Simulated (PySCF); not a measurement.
# NMR shielding calculation of CH9PS2Si2

- system: CH9PS2Si2
- method: GIAO PBE0/pcSseg-1 NMR shielding, non-relativistic, gas phase (PySCF 2.14.0)

The geometry comes from this level: GFN2-xTB. Figures and captions count atoms from 1; the log counts them from 0 in places.

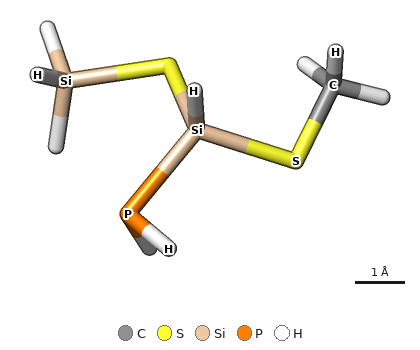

*The input geometry (stick view, seen at a tilt).*

Bond lengths as drawn: C–H 1.08 Å, C–S 1.82 Å, H–P 1.38 Å, H–Si 1.45 to 1.46 Å, P–Si 2.24 Å and S–Si 2.14 to 2.16 Å.

**Summary**

| quantity | value |
| --- | --- |
| outcome | converged |
| total energy | −1759.532093 hartree |
| HOMO | −6.99 eV |
| LUMO | −0.52 eV |
| dipole moment | 0.60 D |
| isotropic shielding, C | 172.3 ppm |
| isotropic shielding, S | 641.1 to 809.1 ppm |
| isotropic shielding, Si | 333.0 to 409.7 ppm |
| isotropic shielding, P | 600.6 ppm |
| isotropic shielding, H | 25.7 to 30.3 ppm |
| hardware | 1 CPU thread, shared host |
| wall time | 29 s |
| peak memory | 0.83 GiB |

**The input**
```
{"job": {"kind": "nmr", "xc": "PBE0", "basis": "pcSseg-1"}, "charge": 0, "multiplicity": 1}
C      2.804186     1.026987    -0.162995
S      2.224818    -0.694721    -0.234980
Si     0.276266    -0.495596     0.637698
P     -0.990046    -2.318494     0.334231
S     -0.651484     1.286806    -0.146088
Si    -2.753289     0.814953    -0.119719
H      2.057981     1.672445    -0.613723
H      3.730792     1.064055    -0.725050
H      2.978526     1.306579     0.870462
H      0.423395    -0.271139     2.076383
H     -0.739147    -2.426831    -1.021975
H      0.027493    -3.195627     0.646861
H     -3.340760     2.109109    -0.416956
H     -2.991683    -0.186351    -1.150384
H     -3.061460     0.315815     1.212907
```

The first line tells a small driver script what to run in PySCF; the rest is the geometry in Å.

Command:
```bash
OMP_NUM_THREADS=1 python <driver script> task.json out
```

**Log**
```
coarse grid: 14792 points
cycle   1  E = -1759.4618005558  dE =  2.933e-01  |g| = 3.280e-01  |ddm| = 3.564e+00
cycle   2  E = -1759.4557379219  dE =  6.063e-03  |g| = 3.678e-01  |ddm| = 9.627e-01
cycle   3  E = -1759.4935351029  dE = -3.780e-02  |g| = 4.706e-02  |ddm| = 5.626e-01
cycle   4  E = -1759.4941272448  dE = -5.921e-04  |g| = 1.752e-02  |ddm| = 8.787e-02
cycle   5  E = -1759.4942163552  dE = -8.911e-05  |g| = 4.104e-03  |ddm| = 2.773e-02
cycle   6  E = -1759.4942202007  dE = -3.845e-06  |g| = 1.454e-03  |ddm| = 5.935e-03
final grid: 118832 points
cycle   7  E = -1759.5320846572  dE = -2.168e-05  |g| = 6.109e-03  |ddm| = 2.677e-02
cycle   8  E = -1759.5320813761  dE =  3.281e-06  |g| = 6.954e-03  |ddm| = 1.315e-02
cycle   9  E = -1759.5320931400  dE = -1.176e-05  |g| = 5.760e-04  |ddm| = 7.308e-03
cycle  10  E = -1759.5320932316  dE = -9.154e-08  |g| = 8.978e-05  |ddm| = 7.649e-04
cycle  11  E = -1759.5320932335  dE = -1.936e-09  |g| = 3.357e-05  |ddm| = 1.575e-04
cycle  12  E = -1759.5320932339  dE = -3.256e-10  |g| = 9.317e-06  |ddm| = 6.113e-05
```

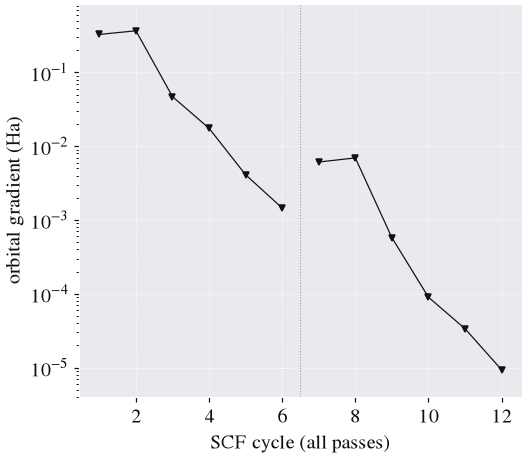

*Convergence of the self-consistent field: orbital gradient against the SCF cycle. The dotted line marks the change from a coarse to the final integration grid.*

The first 6 cycles use a coarse grid, the final grid takes over at cycle 7, and the field converges after 12 cycles in all.

```
converged SCF energy = -1759.5320932339

GIAO shielding tensors (ppm)
atom      isotropic    diamagn.    paramagn.     s11        s22        s33       span
  0 C      172.341     252.140     -79.799    161.948    165.388    189.687     27.739
  1 S      641.114    1059.623    -418.509    565.549    596.503    761.291    195.742
  2 Si     332.997     880.375    -547.379    281.341    338.465    379.184     97.843
  3 P      600.623     968.458    -367.835    539.811    619.925    642.133    102.322
  4 S      809.119    1062.093    -252.974    706.006    819.823    901.527    195.521
  5 Si     409.709     879.676    -469.967    383.641    407.011    438.476     54.835
  6 H       29.235      31.714      -2.479     22.003     31.122     34.580     12.578
  7 H       29.587      28.950       0.637     23.551     26.426     38.783     15.232
  8 H       29.607      30.058      -0.451     24.415     26.697     37.711     13.296
  9 H       25.690      29.983      -4.293     21.880     24.094     31.096      9.216
 10 H       30.342      31.477      -1.135     25.780     27.905     37.340     11.560
 11 H       30.327      30.460      -0.134     24.823     27.581     38.576     13.753
 12 H       27.049      28.651      -1.602     22.662     24.685     33.799     11.137
 13 H       27.060      29.526      -2.467     22.631     26.150     32.399      9.768
 14 H       26.848      28.882      -2.034     23.015     25.159     32.369      9.354
```

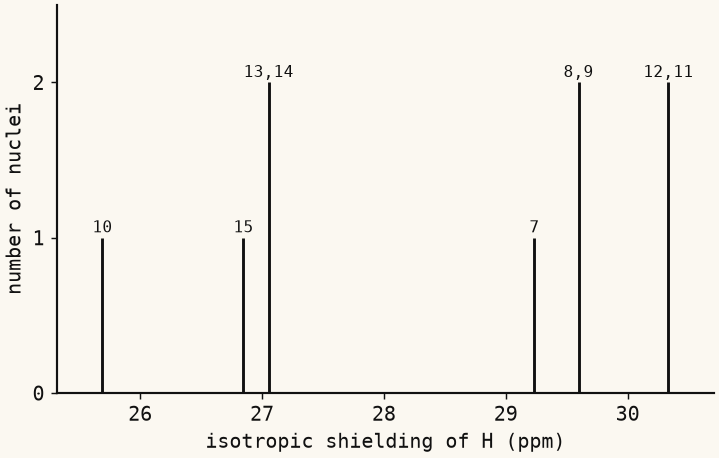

*Isotropic shieldings of the hydrogen nuclei in this fixed geometry, labelled by atom number; shielding grows to the right, so chemical shift grows to the left.*

The least shielded is H10 (25.7 ppm), the most shielded H11 (30.3 ppm).

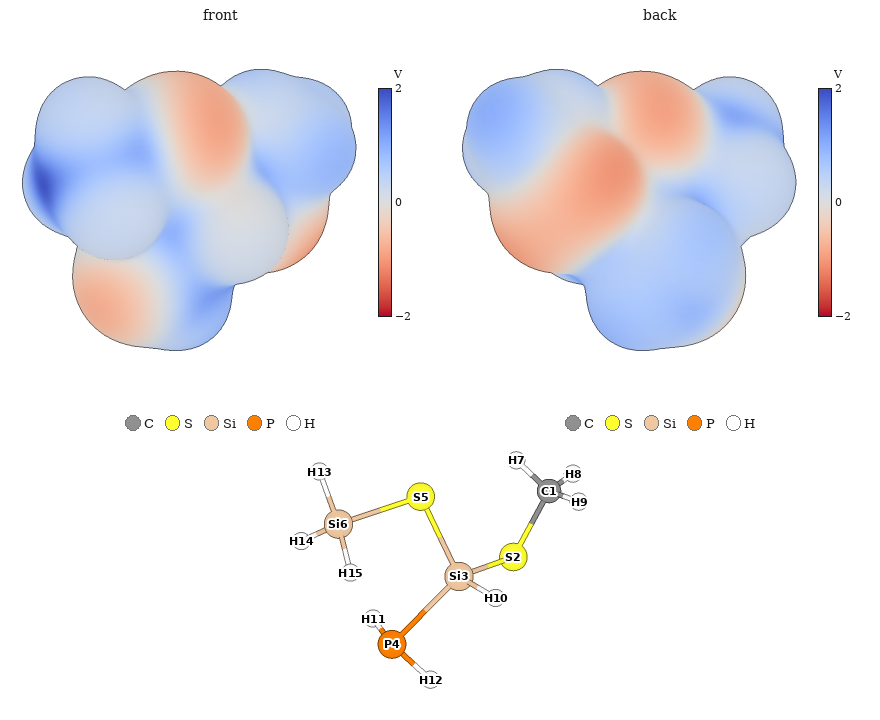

*The electrostatic potential painted on the density surface at 0.002 e/bohr³, seen at a tilt and from behind; the colour scale runs from red (negative) to blue (positive). The bare structure is drawn below in the same view.*

A positive charge is drawn to the negative regions and a negative charge to the positive ones. Its dipole moment is 0.60 D.

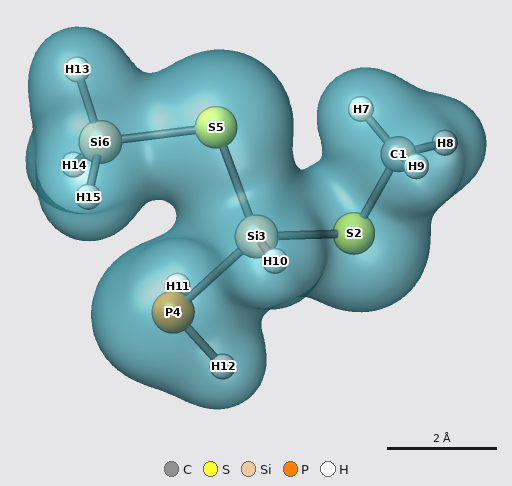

*Isosurface of the total electron density at 0.1 e/Å³ (cyan), seen at a tilt.*

At this value the surface is in one piece. On the grid the lowest density along these lines, outside the cores, is 1.2 e/Å³ (C–S, 1.82 Å), 0.66 e/Å³ (Si–S, 2.14 Å), 0.66 e/Å³ (Si–P, 2.24 Å) and 1.9 e/Å³ (C–H, 1.08 Å).

Hardware: one thread of Arm Neoverse V2. The machine was shared with other jobs.
